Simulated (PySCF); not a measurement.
**doublet [C2H2Cl2]+ at 5 levels**

We compute a comparison of 5 runs (UHF/STO-3G, U-wB97X/def2-SVPD, UB3LYP/def2-SVPD, UBHLYP/def2-SVPD, USCS-MP2/def2-SVPD) of doublet [C2H2Cl2]+. The job is set up through a Python script.

The results are computed with PySCF 2.14.0.

1 further run of the same task is left out (set aside as unsound or not needed).

### Step 1. The molecule

The species is [C2H2Cl2]+ (6 atoms), meant as a doublet with charge +1. SMILES of the parent species: `Cl/C=C/Cl`. The coordinates come from a PBE0-D4/def2-TZVP relaxation. That shape belongs to the parent species and isn't relaxed for this state.

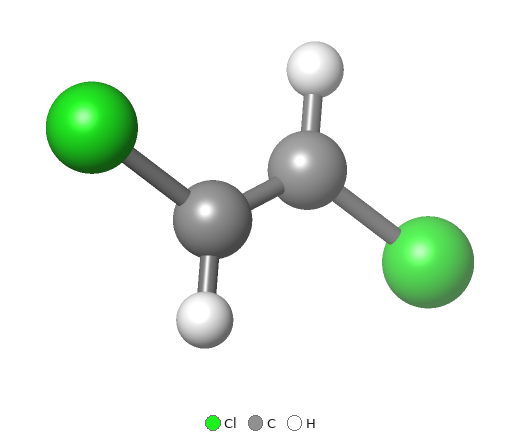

The structure, seen from a chosen angle (chlorine green, carbon grey, hydrogen white).

### Step 2. A single-point energy at UHF/STO-3G (run 1)

The input, job.py:

```python
from pyscf import gto, scf

mol = gto.M(
    atom='''
Cl   1.726250  -0.267740   1.230110
C    0.613530  -0.235150  -0.073010
C   -0.613540   0.235140   0.072990
Cl  -1.726280   0.267740  -1.230080
H    0.994090  -0.624970  -1.007430
H   -0.994050   0.624960   1.007430
''',
    charge=1,
    spin=1,
    max_memory=1860,
    basis='sto-3g',
    verbose=3,
)

mf = scf.UHF(mol)
mf.conv_tol = 1e-10
mf.kernel()
if not mf.converged:
    mf = mf.newton().run(mf.mo_coeff, mf.mo_occ)

e_final = mf.e_tot
print('E = %.10f Eh' % e_final)
```

Started as:

```sh
$ OMP_NUM_THREADS=1 python job.py
```

The program printed:

```text
converged SCF energy = -984.766155014585  <S^2> = 0.75309137  2S+1 = 2.003089
E = -984.7661550146 Eh
```

Run time: 0.77 s. Hardware: 1 thread of Arm Neoverse V1, shared host; peak memory 0.1 GiB.

### Step 3. The energy at U-wB97X/def2-SVPD (run 2)

The input, input.py:

```python
from pyscf import gto, dft

mol = gto.Mole()
mol.atom = '''
Cl     3.262140    -0.505955     2.324571
C      1.159404    -0.444369    -0.137969
C     -1.159423     0.444350     0.137931
Cl    -3.262196     0.505955    -2.324514
H      1.878558    -1.181022    -1.903767
H     -1.878482     1.181003     1.903767
'''
mol.charge = 1
mol.basis = 'def2-svpd'
mol.spin = 1
mol.unit = 'bohr'
mol.verbose = 3
mol.max_memory = 1860
mol.build()

mf = dft.UKS(mol, xc='wb97x')
mf.grids.level = 5
mf.conv_tol = 1e-10
mf.kernel()
if not mf.converged:
    mf = mf.newton().run(mf.mo_coeff, mf.mo_occ)

e_final = mf.e_tot
print('Final energy', e_final)
```

Started as:

```sh
$ OMP_NUM_THREADS=1 python input.py
```

The program printed:

```text
converged SCF energy = -997.071180396101  <S^2> = 0.75726106  2S+1 = 2.0072479
Final energy -997.071180396101
```

It took 58 s on 1 thread of Arm Neoverse V1, shared host; peak memory 0.61 GiB.

Run 3 isn't shown in full; the table further down has it.

### Step 4. The energy at UBHLYP/def2-SVPD (run 4)

The input, input.py:

```python
from pyscf import gto, dft

mol = gto.M(
    atom=[
    ('Cl', (1.726250, -0.267740, 1.230110)),
    ('C', (0.613530, -0.235150, -0.073010)),
    ('C', (-0.613540, 0.235140, 0.072990)),
    ('Cl', (-1.726280, 0.267740, -1.230080)),
    ('H', (0.994090, -0.624970, -1.007430)),
    ('H', (-0.994050, 0.624960, 1.007430)),
],
    verbose=3,
    basis='def2-svpd',
    max_memory=1860,
    spin=1,
    charge=1,
)

mf = dft.UKS(mol, xc='bhandhlyp')
mf.conv_tol = 1e-10
mf.grids.level = 5
mf.kernel()
if not mf.converged:
    mf = mf.newton().run(mf.mo_coeff, mf.mo_occ)

e_final = mf.e_tot
print('Final energy', e_final)
```

Started as:

```sh
$ OMP_NUM_THREADS=1 python input.py
```

The program printed:

```text
WARN: HOMO -0.267447842930215 >= LUMO -0.267447842930217

converged SCF energy = -997.046673873365  <S^2> = 0.7570717  2S+1 = 2.0070592
Final energy -997.0466738733647
```

Wall time 44 s (1 thread of Arm Neoverse V1, shared host); peak memory 0.61 GiB.

### Step 5. The energy at USCS-MP2/def2-SVPD (run 5)

The input, calc.py:

```python
from pyscf import gto, mp

mol = gto.M(
    atom='''
Cl   1.726250  -0.267740   1.230110
C    0.613530  -0.235150  -0.073010
C   -0.613540   0.235140   0.072990
Cl  -1.726280   0.267740  -1.230080
H    0.994090  -0.624970  -1.007430
H   -0.994050   0.624960   1.007430
''',
    max_memory=1860,
    basis='def2-svpd',
    verbose=3,
    spin=1,
    charge=1,
)

hf = mol.UHF()
hf.conv_tol = 1e-10
hf.kernel()
if not hf.converged:
    hf = hf.newton().run(hf.mo_coeff, hf.mo_occ)

pt = mp.MP2(hf, frozen=12).run()
energy = hf.e_tot + 1.2 * pt.e_corr_os + pt.e_corr_ss / 3
print('E(%s) = %.9f' % ('SCS-MP2', energy))
```

Started as:

```sh
$ OMP_NUM_THREADS=1 python calc.py
```

The program printed:

```text
converged SCF energy = -995.199850901815  <S^2> = 0.76216162  2S+1 = 2.0121249
E(UMP2) = -995.733113594239  E_corr = -0.533262692424076
E(SCS-UMP2) = -995.718519956809  E_corr = -0.518669054993985
E(SCS-MP2) = -995.718519957
```

Run time: 6.9 s. Hardware: 1 thread of Arm Neoverse V1, shared host; peak memory 0.33 GiB.

### Step 6. All runs side by side

```tsv
run	level	integration grid	frozen core orbitals	energy (Eh)	HOMO energy (eV)	LUMO energy (eV)	⟨S²⟩	wall time
1	UHF/STO-3G	–	–	-984.766155	-17.32	-7.57	0.753	0.77 s
2	U-wB97X/def2-SVPD	5	–	-997.071180	-16.94	-9.84	0.757	58 s
3	UB3LYP/def2-SVPD	5	–	-997.130994	-14.32	-12.00	0.753	41 s
4	UBHLYP/def2-SVPD	5	–	-997.046674	-15.76	-10.86	0.757	44 s
5	USCS-MP2/def2-SVPD	–	12	-995.718520	-17.65	-7.91	0.762	6.9 s
```

### Step 7. Outcome

| quantity | value |
| --- | --- |
| run 5: total energy | -995.71852 Eh |
| run 5: HOMO energy (Hartree–Fock orbitals) (highest over α and β) | -17.65 eV |
| run 5: LUMO energy (Hartree–Fock orbitals) (lowest over α and β) | -7.91 eV |
| run 5: correlation energy (12 core orbitals frozen) | -518.7 mEh |
| run 5: ⟨S²⟩ of the reference determinant | 0.762 |

In words: Totals of different functionals can't be ranked against each other. In run 1 the basis is minimal, so the values are rough. All runs together took 2.5 min, the longest 58 s.
